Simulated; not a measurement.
# C8H3F: molecular dynamics (part 1 of 5)

C8H3F (slab, 24 atoms in the cell), computed with DFT PBE, scalar-relativistic, plane waves, PAW, PAW set soft_1, no spin polarisation.

The input holds or restrains some coordinates. It belongs to a series of runs on one base structure; here: dynamics from the start.

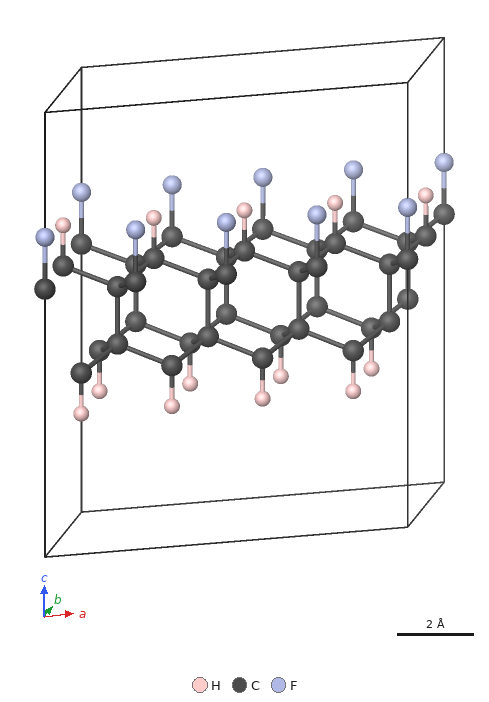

**Figure 1.** The starting structure (ball-and-stick view of the 2 × 1 repeat of the cell, with the vacuum cut short, seen slightly off an axis). An atom can appear more than once, as a periodic image. Near neighbours in the periodic cell (some may lie outside the picture): H has 1 C at 1.10 Å; C has 3 C at 1.54 to 1.55 Å and 1 H at 1.10 Å; C has 4 C at 1.54 to 1.55 Å; C has 3 C at 1.54 Å and 1 F at 1.41 Å; F has 1 C at 1.41 Å.

Results in brief

- outcome: finished
- mean temperature over the second half: 737 K
- trajectory: 260 steps, 130 fs
- ensemble: nvt_nose_hoover
- temperature in the input: 1200.0 K
- time step: 0.5 fs
- electrons treated: 84
- potential energy (free energy of the electrons) (last step): −5723.6496 eV
- Fermi energy (last step): 2.099 eV
- largest force (length of the vector) (last step), held atoms and coordinates included: 5.238 eV/Å
- hardware: 1 thread of Arm Neoverse V1, 24 GiB of memory available, shared host
- wall time: 14 min
- peak memory: 0.55 GiB

Remarks

The input asks for low accuracy. The k-point mesh is coarse for a cell of this size, so the results may not be converged. So short a trajectory is not equilibrated. The temperature stays far from the 1200 K of the thermostat over the second half: the run isn't equilibrated.

Input
```yaml
accuracy: low
crystal:
  lattice:
    - [5.048742, 0.0, 0.0]
    - [2.524371, 4.372339, 0.0]
    - [0.0, 0.0, 15.776426]
  atoms:
    - { symbol: H, position: [0.1666667, 0.1666667, 0.0633857] }
    - { symbol: H, position: [0.6666667, 0.1666667, 0.0633857] }
    - { symbol: H, position: [0.1666667, 0.6666667, 0.0633857] }
    - { symbol: H, position: [0.6666667, 0.6666667, 0.0633857] }
    - { symbol: C, position: [0.1666667, 0.1666667, 0.13311] }
    - { symbol: C, position: [0.6666667, 0.1666667, 0.13311] }
    - { symbol: C, position: [0.1666667, 0.6666667, 0.13311] }
    - { symbol: C, position: [0.6666667, 0.6666667, 0.13311] }
    - { symbol: C, position: [-0.1666667, 0.3333333, 0.1657717] }
    - { symbol: C, position: [0.3333333, 0.3333333, 0.1657717] }
    - { symbol: C, position: [-0.1666667, 0.8333333, 0.1657717] }
    - { symbol: C, position: [0.3333333, 0.8333333, 0.1657717] }
    - { symbol: C, position: [-0.16743805, 0.3348713, 0.26422751] }
    - { symbol: C, position: [0.3325649, 0.33486949, 0.26424634] }
    - { symbol: C, position: [-0.166122, 0.83225171, 0.26397378] }
    - { symbol: C, position: [0.33386828, 0.83224817, 0.2639764] }
    - { symbol: C, position: [-0.00032591, 0.00065784, 0.2944946] }
    - { symbol: C, position: [0.49970035, 0.00060752, 0.29449169] }
    - { symbol: C, position: [0.00012152, 0.49973617, 0.29576765] }
    - { symbol: C, position: [0.50014146, 0.49973344, 0.29576719] }
    - { symbol: H, position: [-0.00090328, 0.50164776, 0.36537004] }
    - { symbol: H, position: [0.49923342, 0.50162916, 0.36536931] }
    - { symbol: F, position: [0.00065643, 0.99878521, 0.38367258] }
    - { symbol: F, position: [0.50074465, 0.9985781, 0.38366569] }
basis:
  ecutwfc: 420.0
kpoints:
  mp_grid: { grid: [2, 2, 1] }
hamiltonian:
  xc: pbe
  pseudopotentials: { kind: paw, paw: { folder: soft_1 } }
scf:
  occupations: { method: fermi_dirac, width: 0.02 }
  lower_state_search: "off"
md:
  timestep: 0.5
  n_steps: 260
  ensemble: nvt_nose_hoover
  temperature: 1200.0
  initial_velocities: maxwell_boltzmann
  seed: 161602
  nose_hoover: { tau: 100.0, chain_length: 3 }
  constraints: [{ sites: [0, 1, 2, 3, 4, 5, 6, 7, 8, 9, 10, 11] }]
```

Launched with:
```bash
dft run input.yaml --threads 1 --pin off --max-ram 3072MiB --backend cpu --events-out ev --progress --plain --runs-dir out
```

Log
```
Warning: md: disabling space-group detection — thermal motion breaks the input geometry's symmetry, so no spatial operation reduces the k-mesh or symmetrises the density; time reversal is kept, so that k and −k are solved as one point where they differ and the mesh holds both, and exact exchange and, on two spinor components, a DFT+U term hold to it where the run has them: on two components no moment then forms, and a state that bears one, which a typed moment (crystal.atoms[].spin; refused beside efield: under a hybrid functional) reaches, can lie lower, under hf by electronvolts; crystal.symmetry.detect: false (a key that needs symmetry detection or time reversal refuses this as the deck is read) with time_reversal: false beside it drops time reversal too
Engine: dft, aarch64-unknown-linux-gnu
Pseudopotentials: kind: paw
Pseudopotential: H, paw, valence charge 1, recommended cutoff 420 eV (normal), [file]
Pseudopotential: C, paw, valence charge 4, recommended cutoff 420 eV (normal), [file]
Pseudopotential: F, paw, valence charge 7, recommended cutoff 420 eV (normal), [file]
Functional definition: PBE
  parameter kappa = 0.804
  parameter beta = 0.06672455060314922
  exchange = pbe_x(kappa = kappa, mu = beta*pi^2/3)
  correlation = pbe_c(beta = beta)
Crystal: 24 atoms, lattice volume = 348.262 Å³
Basis set: ecut = 420 eV, 6899 PW (Γ), exchange–correlation on 72×72×216 points (8 copies of the dense FFT grid, shifted against one another)
Bands: 66, of which v1, the nominal top of the filled ones, is band 42 counted from 1 (41 counted from 0)
Symmetry: 1 space group operations
k-points: 4
Non-local potential: H, projectors of the file, l = 0: 2, l = 1: 1
Non-local potential: C, projectors of the file, l = 0: 2, l = 1: 2, l = 2: 1
Non-local potential: F, projectors of the file, l = 0: 2, l = 1: 2, l = 2: 1
PAW form: soft (Blöchl's): semilocal exchange-correlation on the pseudo side does not see the compensation charge
PAW one-centre angular grid: H, 110 points (default); XC on 64 Gauss nodes
PAW one-centre angular grid: C, 110 points (default); XC on 64 Gauss nodes
PAW one-centre angular grid: F, 110 points (default); XC on 64 Gauss nodes
Initial density: superposition of atomic densities (neutral atoms: chi_scale 0, normalization atom)
Initial wavefunctions: pseudopotential atomic-orbital guess
Functional: x = pbe(κ = 0.804, μ = 0.2195149727645171), c = pbe(β = 0.06672455060314922)
SCF iter   1: F=—  HF=-5733.316485 eV  |F-HF|=—  |Δ(HF+E_count)|=         —  Δρ=9.04e-2  dr2=2.41e1  ethr=3.10e-3  ⟨swp⟩=8.5  Hψ=1401  notcnv=0  defer=41
preconditioner: auto → Resta (q_TF=auto, 2.153 Å⁻¹)  ε∞=2.1  [insulator: Δε(μ)=6.177 eV  Ē_g=17.559 eV  σ=0.020 eV  W_gap=1.00  n_scr=64 (ndim 8)  ℏωp=18.2 eV  f_vac=0.529  D(μ)=0.00/eV (n_scr^D=0)  ε∞_Penn≈2.1  vacuum switching on, ρ_ref=2.2e-2 e/Å³]
SCF iter   2: F=—  HF=-5726.119076 eV  |F-HF|=—  |Δ(HF+E_count)|=    7.20e0  Δρ=4.18e-2  dr2=4.06e0  ethr=3.10e-3  ⟨swp⟩=3.5  Hψ=514  notcnv=0  defer=76
SCF iter   3: F=—  HF=-5724.982254 eV  |F-HF|=—  |Δ(HF+E_count)|=    1.14e0  Δρ=9.20e-3  dr2=2.34e-1  ethr=3.10e-3  ⟨swp⟩=3.5  Hψ=362  notcnv=0  defer=76
SCF iter   4: F=—  HF=-5724.958044 eV  |F-HF|=—  |Δ(HF+E_count)|=   2.42e-2  Δρ=3.42e-3  dr2=2.08e-2  ethr=2.78e-4  ⟨swp⟩=2.8  Hψ=493  notcnv=0  defer=80
SCF iter   5: F=—  HF=-5724.959277 eV  |F-HF|=—  |Δ(HF+E_count)|=   1.23e-3  Δρ=1.20e-3  dr2=3.30e-3  ethr=2.48e-5  ⟨swp⟩=2.2  Hψ=369  notcnv=0  defer=80
SCF iter   6: F=—  HF=-5724.959979 eV  |F-HF|=—  |Δ(HF+E_count)|=   7.02e-4  Δρ=3.49e-4  dr2=2.96e-4  ethr=3.93e-6  ⟨swp⟩=2.0  Hψ=368  notcnv=0  defer=80
SCF iter   7: F=—  HF=-5724.960146 eV  |F-HF|=—  |Δ(HF+E_count)|=   1.67e-4  Δρ=9.74e-5  dr2=1.93e-5  ethr=3.52e-7  ⟨swp⟩=2.0  Hψ=306  notcnv=0  defer=80
SCF iter   8: F=—  HF=-5724.960173 eV  |F-HF|=—  |Δ(HF+E_count)|=   2.65e-5  Δρ=2.75e-5  dr2=2.02e-6  ethr=2.30e-8  ⟨swp⟩=2.0  Hψ=426  notcnv=0  defer=80
SCF iter   9: F=—  HF=-5724.960174 eV  |F-HF|=—  |Δ(HF+E_count)|=   1.49e-6  Δρ=7.32e-6  dr2=1.17e-7  ethr=2.41e-9  ⟨swp⟩=2.0  Hψ=344  notcnv=0  defer=80
SCF iter  10: F=-5724.960174 eV  HF=-5724.960174 eV  |F-HF|=1.89e-9  |Δ(HF+E_count)|=   8.21e-8  Δρ=1.99e-6  dr2=9.85e-9  ethr=2.86e-11  ⟨swp⟩=5.0  Hψ=916  notcnv=0
SCF 1 converged in 10 iterations: F = -5724.960174 eV  dr2 = 9.85e-9
  greatest PAW one-centre occupation: 0.932 electrons in one spin orbital (limit 2), on the F atom at site 23 (counted from 0), in its partial waves of l = 0
md step     0: t =     0.00 fs  T =  1200.0 K  F+E_penalty+E_count = -5724.96017409 eV  E_kin = 1.861344 eV  conserved = -5723.09883010 eV  (10 SCF iters)
Initial density: handed on by an earlier stage of this run
Initial wavefunctions: those handed on with the density
iter 1 solved again at ethr=7.66e-6 eV; its pass at ethr=3.10e-3 eV (dr2=6.44e-3 eV) is discarded
SCF iter   1: F=—  HF=-5724.944421 eV  |F-HF|=—  |Δ(HF+E_count)|=         —  Δρ=1.99e-3  dr2=6.49e-3  ethr=7.66e-6  ⟨swp⟩=7.2  Hψ=1629  notcnv=0
preconditioner: auto → Resta (q_TF=auto, 2.153 Å⁻¹)  ε∞=2.2  [insulator: Δε(μ)=3.349 eV  Ē_g=16.346 eV  σ=0.020 eV  W_gap=1.00  n_scr=64 (ndim 8)  ℏωp=18.2 eV  f_vac=0.557  D(μ)=0.00/eV (n_scr^D=0)  ε∞_Penn≈2.2  vacuum switching on, ρ_ref=1.9e-2 e/Å³]
SCF iter   2: F=—  HF=-5724.943407 eV  |F-HF|=—  |Δ(HF+E_count)|=   1.01e-3  Δρ=9.17e-4  dr2=9.11e-4  ethr=7.66e-6  ⟨swp⟩=2.0  Hψ=441  notcnv=0
SCF iter   3: F=—  HF=-5724.943462 eV  |F-HF|=—  |Δ(HF+E_count)|=   5.55e-5  Δρ=2.55e-4  dr2=8.18e-5  ethr=1.08e-6  ⟨swp⟩=2.0  Hψ=441  notcnv=0
SCF iter   4: F=—  HF=-5724.943438 eV  |F-HF|=—  |Δ(HF+E_count)|=   2.39e-5  Δρ=6.60e-5  dr2=8.47e-6  ethr=9.74e-8  ⟨swp⟩=2.0  Hψ=439  notcnv=0
SCF iter   5: F=—  HF=-5724.943474 eV  |F-HF|=—  |Δ(HF+E_count)|=   3.53e-5  Δρ=1.95e-5  dr2=8.98e-7  ethr=1.01e-8  ⟨swp⟩=2.0  Hψ=432  notcnv=0
SCF iter   6: F=—  HF=-5724.943474 eV  |F-HF|=—  |Δ(HF+E_count)|=   1.16e-7  Δρ=4.54e-6  dr2=5.61e-8  ethr=1.07e-9  ⟨swp⟩=2.0  Hψ=426  notcnv=0
SCF iter   7: F=-5724.943474 eV  HF=-5724.943474 eV  |F-HF|=1.16e-9  |Δ(HF+E_count)|=   3.38e-8  Δρ=1.57e-6  dr2=6.35e-9  ethr=2.86e-11  ⟨swp⟩=5.0  Hψ=891  notcnv=0
SCF 2 converged in 7 iterations: F = -5724.943474 eV  dr2 = 6.35e-9
  greatest PAW one-centre occupation: 0.932 electrons in one spin orbital (limit 2), on the F atom at site 22 (counted from 0), in its partial waves of l = 0
md step     1: t =     0.50 fs  T =  1189.3 K  F+E_penalty+E_count = -5724.94347374 eV  E_kin = 1.844783 eV  conserved = -5723.09869065 eV  (7 SCF iters)
[... from here on the SCF iterations and repeated set-up lines of each step are left out, up to the last step ...]
md step     2: t =     1.00 fs  T =  1160.2 K  F+E_penalty+E_count = -5724.89793235 eV  E_kin = 1.799647 eV  conserved = -5723.09828692 eV  (7 SCF iters)
md step     3: t =     1.50 fs  T =  1116.7 K  F+E_penalty+E_count = -5724.82980259 eV  E_kin = 1.732075 eV  conserved = -5723.09773314 eV  (7 SCF iters)
md step     4: t =     2.00 fs  T =  1064.0 K  F+E_penalty+E_count = -5724.74760514 eV  E_kin = 1.650406 eV  conserved = -5723.09721450 eV  (7 SCF iters)
md step     5: t =     2.50 fs  T =  1007.3 K  F+E_penalty+E_count = -5724.65935978 eV  E_kin = 1.562506 eV  conserved = -5723.09688749 eV  (4 SCF iters)
md step     6: t =     3.00 fs  T =   950.0 K  F+E_penalty+E_count = -5724.57024197 eV  E_kin = 1.473517 eV  conserved = -5723.09678819 eV  (3 SCF iters)
md step     7: t =     3.50 fs  T =   893.1 K  F+E_penalty+E_count = -5724.48199780 eV  E_kin = 1.385278 eV  conserved = -5723.09682578 eV  (3 SCF iters)
md step     8: t =     4.00 fs  T =   836.5 K  F+E_penalty+E_count = -5724.39423876 eV  E_kin = 1.297542 eV  conserved = -5723.09686042 eV  (3 SCF iters)
md step     9: t =     4.50 fs  T =   780.0 K  F+E_penalty+E_count = -5724.30649241 eV  E_kin = 1.209933 eV  conserved = -5723.09679479 eV  (3 SCF iters)
md step    10: t =     5.00 fs  T =   724.3 K  F+E_penalty+E_count = -5724.21970179 eV  E_kin = 1.123414 eV  conserved = -5723.09661079 eV  (6 SCF iters)
md step    11: t =     5.50 fs  T =   670.9 K  F+E_penalty+E_count = -5724.13661913 eV  E_kin = 1.040702 eV  conserved = -5723.09634357 eV  (4 SCF iters)
md step    12: t =     6.00 fs  T =   622.7 K  F+E_penalty+E_count = -5724.06133398 eV  E_kin = 0.965832 eV  conserved = -5723.09604582 eV  (3 SCF iters)
md step    13: t =     6.50 fs  T =   582.4 K  F+E_penalty+E_count = -5723.99846555 eV  E_kin = 0.903373 eV  conserved = -5723.09576795 eV  (4 SCF iters)
md step    14: t =     7.00 fs  T =   552.9 K  F+E_penalty+E_count = -5723.95238618 eV  E_kin = 0.857660 eV  conserved = -5723.09554857 eV  (3 SCF iters)
md step    15: t =     7.50 fs  T =   536.5 K  F+E_penalty+E_count = -5723.92657926 eV  E_kin = 0.832146 eV  conserved = -5723.09542024 eV  (3 SCF iters)
md step    16: t =     8.00 fs  T =   534.3 K  F+E_penalty+E_count = -5723.92308259 eV  E_kin = 0.828839 eV  conserved = -5723.09541401 eV  (3 SCF iters)
md step    17: t =     8.50 fs  T =   546.6 K  F+E_penalty+E_count = -5723.94197765 eV  E_kin = 0.847803 eV  conserved = -5723.09555476 eV  (3 SCF iters)
md step    18: t =     9.00 fs  T =   571.7 K  F+E_penalty+E_count = -5723.98100346 eV  E_kin = 0.886775 eV  conserved = -5723.09584875 eV  (3 SCF iters)
md step    19: t =     9.50 fs  T =   606.7 K  F+E_penalty+E_count = -5724.03548812 eV  E_kin = 0.941117 eV  conserved = -5723.09626857 eV  (2 SCF iters)
md step    20: t =    10.00 fs  T =   647.4 K  F+E_penalty+E_count = -5724.09880052 eV  E_kin = 1.004266 eV  conserved = -5723.09675030 eV  (6 SCF iters)
md step    21: t =    10.50 fs  T =   689.0 K  F+E_penalty+E_count = -5724.16339408 eV  E_kin = 1.068776 eV  conserved = -5723.09719852 eV  (4 SCF iters)
md step    22: t =    11.00 fs  T =   727.1 K  F+E_penalty+E_count = -5724.22228806 eV  E_kin = 1.127766 eV  conserved = -5723.09751204 eV  (3 SCF iters)
md step    23: t =    11.50 fs  T =   758.4 K  F+E_penalty+E_count = -5724.27057603 eV  E_kin = 1.176391 eV  conserved = -5723.09762668 eV  (3 SCF iters)
md step    24: t =    12.00 fs  T =   781.9 K  F+E_penalty+E_count = -5724.30637564 eV  E_kin = 1.212757 eV  conserved = -5723.09755117 eV  (3 SCF iters)
md step    25: t =    12.50 fs  T =   798.0 K  F+E_penalty+E_count = -5724.33066178 eV  E_kin = 1.237739 eV  conserved = -5723.09738165 eV  (3 SCF iters)
md step    26: t =    13.00 fs  T =   808.2 K  F+E_penalty+E_count = -5724.34583909 eV  E_kin = 1.253594 eV  conserved = -5723.09725927 eV  (3 SCF iters)
md step    27: t =    13.50 fs  T =   813.6 K  F+E_penalty+E_count = -5724.35366649 eV  E_kin = 1.261976 eV  conserved = -5723.09728653 eV  (3 SCF iters)
md step    28: t =    14.00 fs  T =   813.9 K  F+E_penalty+E_count = -5724.35373399 eV  E_kin = 1.262471 eV  conserved = -5723.09746336 eV  (3 SCF iters)
md step    29: t =    14.50 fs  T =   807.5 K  F+E_penalty+E_count = -5724.34344638 eV  E_kin = 1.252578 eV  conserved = -5723.09769217 eV  (3 SCF iters)
md step    30: t =    15.00 fs  T =   792.3 K  F+E_penalty+E_count = -5724.31941941 eV  E_kin = 1.229027 eV  conserved = -5723.09785079 eV  (7 SCF iters)
md step    31: t =    15.50 fs  T =   766.9 K  F+E_penalty+E_count = -5724.27927630 eV  E_kin = 1.189512 eV  conserved = -5723.09786392 eV  (4 SCF iters)
md step    32: t =    16.00 fs  T =   731.0 K  F+E_penalty+E_count = -5724.22281054 eV  E_kin = 1.133822 eV  conserved = -5723.09772388 eV  (3 SCF iters)
md step    33: t =    16.50 fs  T =   686.0 K  F+E_penalty+E_count = -5724.15216081 eV  E_kin = 1.064052 eV  conserved = -5723.09746880 eV  (3 SCF iters)
md step    34: t =    17.00 fs  T =   634.4 K  F+E_penalty+E_count = -5724.07128918 eV  E_kin = 0.984105 eV  conserved = -5723.09714815 eV  (3 SCF iters)
md step    35: t =    17.50 fs  T =   579.6 K  F+E_penalty+E_count = -5723.98524439 eV  E_kin = 0.898983 eV  conserved = -5723.09680318 eV  (3 SCF iters)
md step    36: t =    18.00 fs  T =   524.9 K  F+E_penalty+E_count = -5723.89951615 eV  E_kin = 0.814142 eV  conserved = -5723.09646432 eV  (3 SCF iters)
md step    37: t =    18.50 fs  T =   473.8 K  F+E_penalty+E_count = -5723.81952580 eV  E_kin = 0.734975 eV  conserved = -5723.09615963 eV  (4 SCF iters)
md step    38: t =    19.00 fs  T =   429.6 K  F+E_penalty+E_count = -5723.75014246 eV  E_kin = 0.666318 eV  conserved = -5723.09592333 eV  (3 SCF iters)
md step    39: t =    19.50 fs  T =   394.5 K  F+E_penalty+E_count = -5723.69512261 eV  E_kin = 0.611895 eV  conserved = -5723.09579435 eV  (3 SCF iters)
md step    40: t =    20.00 fs  T =   369.9 K  F+E_penalty+E_count = -5723.65651298 eV  E_kin = 0.573732 eV  conserved = -5723.09580198 eV  (6 SCF iters)
md step    41: t =    20.50 fs  T =   355.7 K  F+E_penalty+E_count = -5723.63423434 eV  E_kin = 0.551763 eV  conserved = -5723.09594428 eV  (3 SCF iters)
md step    42: t =    21.00 fs  T =   350.7 K  F+E_penalty+E_count = -5723.62614734 eV  E_kin = 0.543904 eV  conserved = -5723.09617487 eV  (3 SCF iters)
md step    43: t =    21.50 fs  T =   352.5 K  F+E_penalty+E_count = -5723.62879757 eV  E_kin = 0.546799 eV  conserved = -5723.09640754 eV  (3 SCF iters)
md step    44: t =    22.00 fs  T =   359.2 K  F+E_penalty+E_count = -5723.63875153 eV  E_kin = 0.557119 eV  conserved = -5723.09654368 eV  (4 SCF iters)
md step    45: t =    22.50 fs  T =   369.4 K  F+E_penalty+E_count = -5723.65406783 eV  E_kin = 0.572992 eV  conserved = -5723.09652220 eV  (3 SCF iters)
```
